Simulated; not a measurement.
## Single-point calculation of Al$_{32}$NAs$_{32}$ (part 1 of 2)

The run: single-point calculation of Al$_{32}$NAs$_{32}$ (defect cell, 65 atoms in the cell). Method and program: DFT, HSE06, PAW, plane waves (unnamed code).

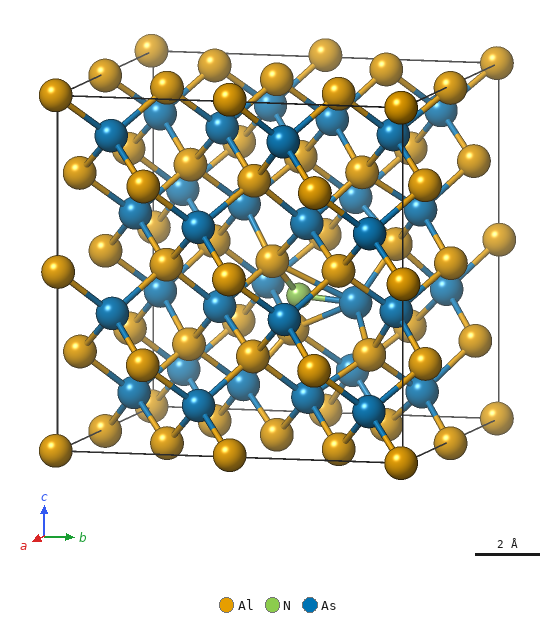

Fig. 1: The structure (ball-and-stick view of the cell of the calculation, seen slightly off an axis). An atom can appear more than once, as a periodic image. Near neighbours in the periodic cell (some may lie outside the picture): Al has 4 As at 2.42 to 2.52 Å; Al has 4 As at 2.43 to 3.09 Å and 1 N at 1.82 to 1.84 Å; N has 2 Al at 1.82 to 1.84 Å and 1 As at 1.83 Å; As has 4 Al at 2.43 to 2.59 Å; As has 4 Al at 2.42 to 3.09 Å and 1 N at 1.83 Å.

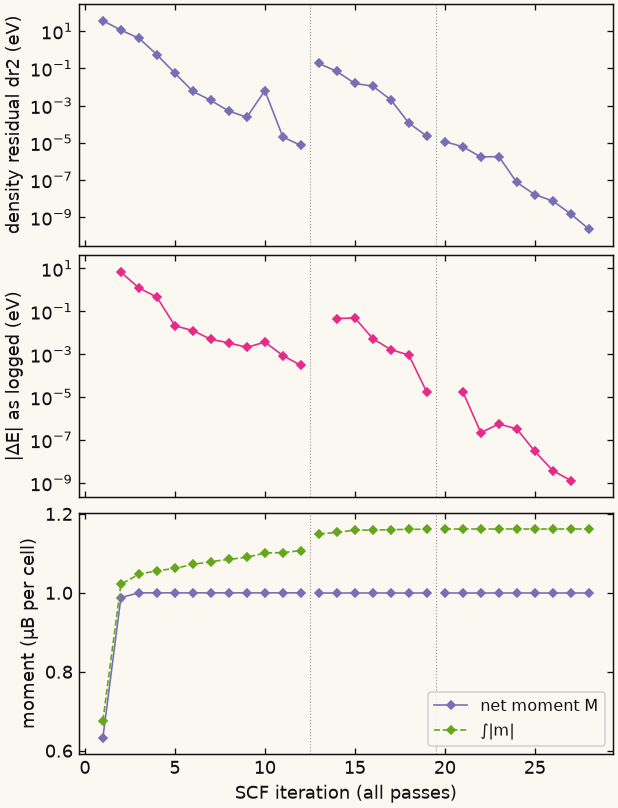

Fig. 2: Convergence of the self-consistent field: density residual dr2, size of the energy change and magnetic moment against the SCF iteration. The run starts with a semilocal functional; after that each stretch between dotted lines is one SCF of the hybrid functional between two exact rebuilds of the exchange operator by the outer loop. Early passes are stopped at a loose threshold. The passes take 12, 7 and 9 iterations. The net moment goes from 0.6 to 1.0 μB per cell.

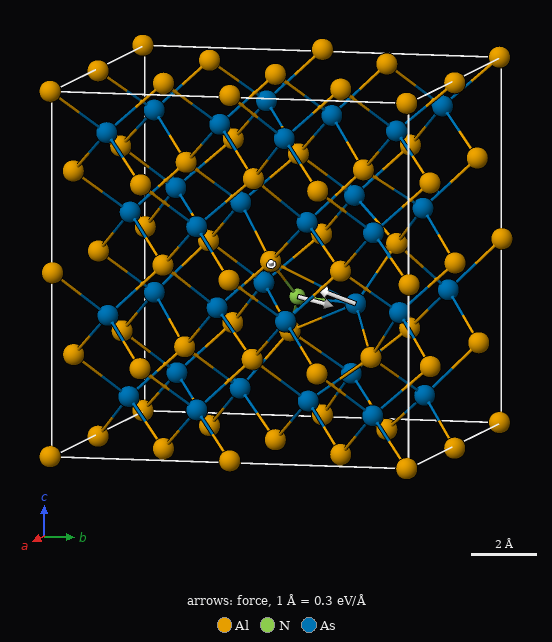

Fig. 3: Forces on the atoms as white arrows (ball-and-stick view of the cell of the calculation, seen slightly off an axis); the smallest are left out. The largest act on As52 (0.40 eV/Å); N33 (0.36 eV/Å). Atoms are counted from 1 in the order of the input and aren't labelled in the picture. 

The input and output of the run follow.

**Input file**
```yaml
crystal:
  lattice:
    - [11.348197, 0.000000, 0.000000]
    - [0.000000, 11.348197, 0.000000]
    - [0.000000, 0.000000, 11.348197]
  atoms:
    - { symbol: Al, position: [0.999538, 0.994770, 0.000017] }
    - { symbol: Al, position: [0.993201, 0.999868, 0.502615] }
    - { symbol: Al, position: [0.005424, 0.499921, 0.005944] }
    - { symbol: Al, position: [0.999279, 0.496194, 0.499479] }
    - { symbol: Al, position: [0.502145, 0.999937, 0.993598] }
    - { symbol: Al, position: [0.499832, 0.000276, 0.500255] }
    - { symbol: Al, position: [0.499008, 0.496199, 0.999791] }
    - { symbol: Al, position: [0.248453, 0.246414, 0.998605] }
    - { symbol: Al, position: [0.246023, 0.243165, 0.504442], spin: 0.083 }
    - { symbol: Al, position: [0.251154, 0.744272, 0.004997] }
    - { symbol: Al, position: [0.235038, 0.767520, 0.512588] }
    - { symbol: Al, position: [0.751699, 0.248225, 0.999278] }
    - { symbol: Al, position: [0.750824, 0.246480, 0.501294] }
    - { symbol: Al, position: [0.750647, 0.744972, 0.999370] }
    - { symbol: Al, position: [0.746161, 0.743198, 0.500362] }
    - { symbol: Al, position: [0.249759, 0.001697, 0.250234] }
    - { symbol: Al, position: [0.248209, 0.997204, 0.755695] }
    - { symbol: Al, position: [0.267567, 0.477171, 0.268023], spin: 0.083 }
    - { symbol: Al, position: [0.251173, 0.496497, 0.750903] }
    - { symbol: Al, position: [0.755220, 0.997192, 0.248720] }
    - { symbol: Al, position: [0.750135, 0.994920, 0.750604] }
    - { symbol: Al, position: [0.750328, 0.496524, 0.251662] }
    - { symbol: Al, position: [0.744866, 0.498554, 0.745368] }
    - { symbol: Al, position: [0.998084, 0.246450, 0.248981] }
    - { symbol: Al, position: [0.998764, 0.248254, 0.752188] }
    - { symbol: Al, position: [0.004451, 0.744236, 0.251637] }
    - { symbol: Al, position: [0.998832, 0.744939, 0.751182] }
    - { symbol: Al, position: [0.503957, 0.243178, 0.246541], spin: 0.083 }
    - { symbol: Al, position: [0.500808, 0.246534, 0.751312] }
    - { symbol: Al, position: [0.511963, 0.767535, 0.235558] }
    - { symbol: Al, position: [0.499848, 0.743226, 0.746681] }
    - { symbol: Al, position: [0.485357, 0.479352, 0.485854], spin: 0.083 }
    - { symbol: N, position: [0.377096, 0.526498, 0.377445], spin: 0.083 }
    - { symbol: As, position: [0.123170, 0.122409, 0.123700] }
    - { symbol: As, position: [0.121458, 0.118974, 0.629666] }
    - { symbol: As, position: [0.139492, 0.615629, 0.139986] }
    - { symbol: As, position: [0.125138, 0.620776, 0.625191] }
    - { symbol: As, position: [0.629166, 0.118967, 0.121979] }
    - { symbol: As, position: [0.626358, 0.121976, 0.626857] }
    - { symbol: As, position: [0.624614, 0.620814, 0.125672] }
    - { symbol: As, position: [0.612264, 0.614406, 0.612804], spin: 0.083 }
    - { symbol: As, position: [0.377601, 0.365776, 0.121271], spin: 0.083 }
    - { symbol: As, position: [0.372432, 0.366363, 0.629017], spin: 0.083 }
    - { symbol: As, position: [0.374218, 0.882322, 0.118398] }
    - { symbol: As, position: [0.376580, 0.878314, 0.630567] }
    - { symbol: As, position: [0.875574, 0.373989, 0.124902] }
    - { symbol: As, position: [0.874574, 0.373017, 0.626118] }
    - { symbol: As, position: [0.877533, 0.867685, 0.125344] }
    - { symbol: As, position: [0.872534, 0.868320, 0.625409] }
    - { symbol: As, position: [0.375165, 0.124782, 0.375668], spin: 0.083 }
    - { symbol: As, position: [0.374707, 0.124177, 0.874413] }
    - { symbol: As, position: [0.359960, 0.685630, 0.360547], spin: 0.083 }
    - { symbol: As, position: [0.375029, 0.622390, 0.875759] }
    - { symbol: As, position: [0.873985, 0.124123, 0.375231] }
    - { symbol: As, position: [0.874947, 0.120872, 0.875429] }
    - { symbol: As, position: [0.875223, 0.622369, 0.375532] }
    - { symbol: As, position: [0.874874, 0.618957, 0.875425] }
    - { symbol: As, position: [0.120804, 0.365812, 0.378088], spin: 0.083 }
    - { symbol: As, position: [0.124385, 0.373969, 0.876112] }
    - { symbol: As, position: [0.118006, 0.882206, 0.374661] }
    - { symbol: As, position: [0.124863, 0.867675, 0.877999] }
    - { symbol: As, position: [0.628544, 0.366355, 0.372943], spin: 0.083 }
    - { symbol: As, position: [0.625640, 0.373014, 0.875091] }
    - { symbol: As, position: [0.630094, 0.878255, 0.377030] }
    - { symbol: As, position: [0.624951, 0.868337, 0.872999] }
  symmetry: { detect: false }
kpoints:
  mp_grid: { grid: [1, 1, 1], shift: [0.25, 0.25, 0.25] }
hamiltonian:
  xc: hse06
magnetization:
  spin_polarized: true
scf:
  occupations: { method: fermi_dirac, width: 0.01 }
output:
  forces: true
  eigenvalues: true
  populations: true
  eigenstates: { kpoints: [[0.25, 0.25, 0.25]], e_range: [-6.0, 6.0], localisation: true }
```

Command:
```bash
dft run in.yaml --threads 4 --pin off --max-ram 42750MiB --runs-dir r --events-out ev --progress --plain --backend cuda --devices 0, --max-vram 37GiB
```

**Output**
```
Pseudopotentials: kind: paw
Functional definition: HSE06
  parameter a = 0.25
  parameter omega = 0.11/bohr
  exchange = pbe_x - a*pbe_x_sr(omega) + a*exact_x_sr(omega)
  correlation = pbe_c
Crystal: 65 atoms, lattice volume = 1461.439 Å³
Basis set: ecut = 420 eV, 28425 PW (Γ), exchange–correlation on 160×160×160 points (8 copies of the dense FFT grid, shifted against one another)
Bands: 356, of which v1, the nominal top of the filled ones, is band 291 counted from 1 (290 counted from 0)
Symmetry: 1 space group operations
k-points: 1
Non-local potential: Al, projectors of the file, l = 0: 2, l = 1: 2, l = 2: 1
Non-local potential: N, projectors of the file, l = 0: 2, l = 1: 2, l = 2: 1
Non-local potential: As, projectors of the file, l = 0: 2, l = 1: 2, l = 2: 3, l = 3: 1
PAW form: soft (Blöchl's): semilocal exchange-correlation on the pseudo side does not see the compensation charge
PAW frozen core: Al, regenerated for the run's functional, and the local potential with it (the file was generated under x = pbe(κ = 0.804, μ = 0.2195149727645171), c = pbe(β = 0.06672455060314922))
PAW frozen core: N, regenerated for the run's functional, and the local potential with it (the file was generated under x = pbe(κ = 0.804, μ = 0.2195149727645171), c = pbe(β = 0.06672455060314922))
PAW frozen core: As, regenerated for the run's functional, and the local potential with it (the file was generated under x = pbe(κ = 0.804, μ = 0.2195149727645171), c = pbe(β = 0.06672455060314922))
PAW one-centre angular grid: Al, 110 points (default); XC on 64 Gauss nodes
PAW one-centre angular grid: N, 110 points (default); XC on 64 Gauss nodes
PAW one-centre angular grid: As, 590 points (default); XC on 64 Gauss nodes
Initial density: superposition of atomic densities (chi_scale 0.1, normalization cell, long waves kept (reshape's long-wave potential 0.39 eV rms))
Starting moments: Σ|m| = 0.996 μB on 12 of 65 sites
Initial wavefunctions: pseudopotential atomic-orbital guess
Functional: x = pbe(κ = 0.804, μ = 0.2195149727645171), c = pbe(β = 0.06672455060314922), warm-up for x = pbe(κ = 0.804, μ = 0.2195149727645171) + 0.25 (exact − pbe) at short range (hse, ω = 0.20786987370883472 Å⁻¹), c = pbe(β = 0.06672455060314922); HSE06 as pw.x's `hse` composes it (authors' and Libxc's form: `xc: wpbeh`)
iter 1 solved again at ethr=6.30e-3 eV; its pass at ethr=1.00e-1 eV (dr2=3.66e1 eV) is discarded
SCF iter   1: F=—  HF=-173017.694765 eV  |F-HF|=—  |Δ(HF+E_count)|=         —  Δρ=1.99e-2 (↑1.97e-2 ↓1.99e-2)  dr2=3.67e1  dr2_m=8.21e-2  M=0.633 μB ∫|m|=0.676 μB  β_m=0.30  ethr=6.30e-3  ⟨swp⟩=10.0  Hψ=4032  notcnv=0
preconditioner: auto → none  [insulator: Δε(μ)=0.030 eV  Ē_g=8.691 eV  σ=0.010 eV  W_gap=0.63  n_scr=304 (ndim 8)  ℏωp=15.7 eV  f_vac=0.000  D(μ)=29.97/eV (n_scr^D=178)]
SCF iter   2: F=—  HF=-173010.960474 eV  |F-HF|=—  |Δ(HF+E_count)|=    6.73e0  Δρ=1.28e-2 (↑1.28e-2 ↓1.25e-2)  dr2=1.13e1  dr2_m=6.19e-2  M=0.988 μB ∫|m|=1.022 μB  β_m=0.30  ethr=6.30e-3  ⟨swp⟩=4.0  Hψ=1756  notcnv=0
SCF iter   3: F=—  HF=-173009.720985 eV  |F-HF|=—  |Δ(HF+E_count)|=    1.24e0  Δρ=7.76e-3 (↑7.71e-3 ↓7.76e-3)  dr2=4.20e0  dr2_m=4.14e-2  M=1.000 μB ∫|m|=1.047 μB  β_m=0.30  ethr=1.94e-3  ⟨swp⟩=6.0  Hψ=1843  notcnv=0
SCF iter   4: F=—  HF=-173009.262660 eV  |F-HF|=—  |Δ(HF+E_count)|=   4.58e-1  Δρ=3.73e-3 (↑3.73e-3 ↓3.64e-3)  dr2=5.43e-1  dr2_m=2.02e-2  M=1.000 μB ∫|m|=1.056 μB  β_m=0.30  ethr=7.23e-4  ⟨swp⟩=11.0  Hψ=1841  notcnv=0  defer=2
SCF iter   5: F=—  HF=-173009.241372 eV  |F-HF|=—  |Δ(HF+E_count)|=   2.13e-2  Δρ=1.48e-3 (↑1.48e-3 ↓1.47e-3)  dr2=5.47e-2  dr2_m=1.16e-2  M=1.000 μB ∫|m|=1.062 μB  β_m=0.30  ethr=9.34e-5  ⟨swp⟩=9.5  Hψ=1779  notcnv=0  defer=34
SCF iter   6: F=—  HF=-173009.254052 eV  |F-HF|=—  |Δ(HF+E_count)|=   1.27e-2  Δρ=8.47e-4 (↑7.51e-4 ↓8.47e-4)  dr2=5.79e-3  dr2_m=6.82e-3  M=1.000 μB ∫|m|=1.072 μB  β_m=0.30  ethr=9.42e-6  ⟨swp⟩=13.5  Hψ=2287  notcnv=0  defer=17
SCF iter   7: F=—  HF=-173009.258971 eV  |F-HF|=—  |Δ(HF+E_count)|=   4.92e-3  Δρ=5.99e-4 (↑5.53e-4 ↓5.99e-4)  dr2=1.88e-3  dr2_m=3.85e-3  M=1.000 μB ∫|m|=1.079 μB  β_m=0.30  ethr=9.97e-7  ⟨swp⟩=9.0  Hψ=2095  notcnv=0  defer=18
SCF iter   8: F=—  HF=-173009.262360 eV  |F-HF|=—  |Δ(HF+E_count)|=   3.39e-3  Δρ=4.27e-4 (↑4.06e-4 ↓4.27e-4)  dr2=5.01e-4  dr2_m=2.19e-3  M=1.000 μB ∫|m|=1.085 μB  β_m=0.30  ethr=3.24e-7  ⟨swp⟩=7.0  Hψ=1699  notcnv=0  defer=16
Mixer restart at iter 8: flushing history
spin-set hold released at iteration 8 (site moments contracting): the magnetisation degrees of freedom join the quasi-Newton model from the next iteration; the mixer history was flushed
SCF iter   9: F=—  HF=-173009.264439 eV  |F-HF|=—  |Δ(HF+E_count)|=   2.08e-3  Δρ=3.24e-4 (↑3.04e-4 ↓3.24e-4)  dr2=2.36e-4  dr2_m=1.26e-3  M=1.000 μB ∫|m|=1.090 μB  β_m=0.59  ethr=8.62e-8  ⟨swp⟩=7.0  Hψ=1630  notcnv=0  defer=17
SCF iter  10: F=—  HF=-173009.268134 eV  |F-HF|=—  |Δ(HF+E_count)|=   3.69e-3  Δρ=1.45e-4 (↑1.38e-4 ↓1.45e-4)  dr2=6.36e-3  dr2_m=1.67e-4  M=1.000 μB ∫|m|=1.101 μB  β_m=0.33  ethr=4.06e-8  ⟨swp⟩=10.0  Hψ=2470  notcnv=0  defer=2  recentre
iter 11 solved again at ethr=3.15e-9 eV; its pass at ethr=4.06e-8 eV (dr2=1.83e-5 eV) is discarded
SCF iter  11: F=—  HF=-173009.267265 eV  |F-HF|=—  |Δ(HF+E_count)|=   8.68e-4  Δρ=9.25e-5 (↑8.67e-5 ↓9.25e-5)  dr2=2.04e-5  dr2_m=1.04e-4  M=1.000 μB ∫|m|=1.102 μB  β_m=0.45  ethr=3.15e-9  ⟨swp⟩=4.0  Hψ=3754  notcnv=0
SCF iter  12: F=-173009.267569 eV  HF=-173009.267565 eV  |F-HF|=3.92e-6  |Δ(HF+E_count)|=   3.00e-4  Δρ=2.01e-5 (↑1.77e-5 ↓2.01e-5)  dr2=7.17e-6  dr2_m=4.21e-6  M=1.000 μB ∫|m|=1.107 μB  ethr=3.15e-9  ⟨swp⟩=6.5  Hψ=1823  notcnv=0  defer=1
SCF 1 stopped early in 12 iterations: F = -173009.267569 eV  dr2 = 7.17e-6
  greatest PAW one-centre occupation: 0.999 electrons in one spin orbital (limit 2), on the As atom at site 51 (counted from 0), in its partial waves of l = 2
Initial density: handed on by an earlier stage of this run
Starting moments: Σ|m| = 0.996 μB on 12 of 65 sites; this step starts from the density that it was given
Initial wavefunctions: those handed on with the density
Functional: x = pbe(κ = 0.804, μ = 0.2195149727645171) + 0.25 (exact − pbe) at short range (hse, ω = 0.20786987370883472 Å⁻¹), c = pbe(β = 0.06672455060314922); HSE06 as pw.x's `hse` composes it (authors' and Libxc's form: `xc: wpbeh`)
Exchange kernel: α = 0.2500, screened, ω = 0.2079 Å⁻¹, Wigner–Seitz truncation, v(0) = 960.1209 eV·Å³, q-mesh 1×1×1, nearest image of the exchange supercell L = 11.35 Å, pair-density grid 60×60×60, without the augmentation charges, whose exchange is taken in its separable form (sized by the pseudopotential files, 80×80×80 at the most)
Frozen-core exchange: fock
SCF iter   1: F=—  HF=-173064.388605 eV  |F-HF|=—  |Δ(HF+E_count)|=         —  Δρ=2.20e-3 (↑2.15e-3 ↓2.20e-3)  dr2=1.84e-1  dr2_m=9.74e-4  M=1.000 μB ∫|m|=1.149 μB  β_m=0.30  ethr=1.23e-8  ⟨swp⟩=16.5  Hψ=5128  notcnv=0
preconditioner: auto → none  [insulator: Δε(μ)=1.309 eV  Ē_g=9.610 eV  σ=0.010 eV  W_gap=1.00  n_scr=304 (ndim 8)  ℏωp=15.6 eV  f_vac=0.005  D(μ)=0.00/eV (n_scr^D=0)]
SCF iter   2: F=—  HF=-173064.342366 eV  |F-HF|=—  |Δ(HF+E_count)|=   4.62e-2  Δρ=1.65e-3 (↑1.61e-3 ↓1.65e-3)  dr2=6.76e-2  dr2_m=8.50e-4  M=1.000 μB ∫|m|=1.153 μB  β_m=0.45  ethr=1.23e-8  ⟨swp⟩=7.0  Hψ=3321  notcnv=0
SCF iter   3: F=—  HF=-173064.292987 eV  |F-HF|=—  |Δ(HF+E_count)|=   4.94e-2  Δρ=5.99e-4 (↑5.93e-4 ↓5.99e-4)  dr2=1.54e-2  dr2_m=1.91e-4  M=1.000 μB ∫|m|=1.159 μB  β_m=0.53  ethr=1.23e-8  ⟨swp⟩=6.0  Hψ=3561  notcnv=0
SCF iter   4: F=—  HF=-173064.287711 eV  |F-HF|=—  |Δ(HF+E_count)|=   5.28e-3  Δρ=2.94e-4 (↑2.88e-4 ↓2.94e-4)  dr2=1.10e-2  dr2_m=6.98e-5  M=1.000 μB ∫|m|=1.159 μB  β_m=0.48  ethr=1.23e-8  ⟨swp⟩=6.0  Hψ=3224  notcnv=0
SCF iter   5: F=—  HF=-173064.286067 eV  |F-HF|=—  |Δ(HF+E_count)|=   1.64e-3  Δρ=1.52e-4 (↑1.46e-4 ↓1.52e-4)  dr2=2.02e-3  dr2_m=2.69e-5  M=1.000 μB ∫|m|=1.160 μB  β_m=0.43  ethr=1.23e-8  ⟨swp⟩=5.0  Hψ=2913  notcnv=0
SCF iter   6: F=—  HF=-173064.285154 eV  |F-HF|=—  |Δ(HF+E_count)|=   9.13e-4  Δρ=4.07e-5 (↑4.07e-5 ↓4.00e-5)  dr2=1.14e-4  dr2_m=7.38e-6  M=1.000 μB ∫|m|=1.161 μB  β_m=0.57  ethr=1.23e-8  ⟨swp⟩=5.0  Hψ=2469  notcnv=0
SCF iter   7: F=-173064.285121 eV  HF=-173064.285138 eV  |F-HF|=1.64e-5  |Δ(HF+E_count)|=   1.67e-5  Δρ=1.58e-5 (↑1.58e-5 ↓1.50e-5)  dr2=2.25e-5  dr2_m=1.18e-6  M=1.000 μB ∫|m|=1.161 μB  ethr=1.23e-8  ⟨swp⟩=5.5  Hψ=1688  notcnv=0
SCF 2 stopped early in 7 iterations: F = -173064.285121 eV  dr2 = 2.25e-5
  Residual-converged pass: ⟨swp⟩=3.0  Hψ=1873  notcnv=0  max |occ|·‖R‖ = 5.9e-6 eV (tolerance 6.7e-6 eV)  dr2=2.31e-5  dr2_m=1.19e-6  dr2_onsite=1.09e-6  max |Δocc| = 0.0e0
hybrid outer 1: dexx = +1.760e-1 eV, tail = 7.68e-4 eV
```

Cost: the HSE06 single point behind this (65 atoms in its input) needed 80 s on one NVIDIA H100 GPU, with 4 threads of AMD EPYC 7R13. The host was shared with other jobs. The unnamed code was a development build.
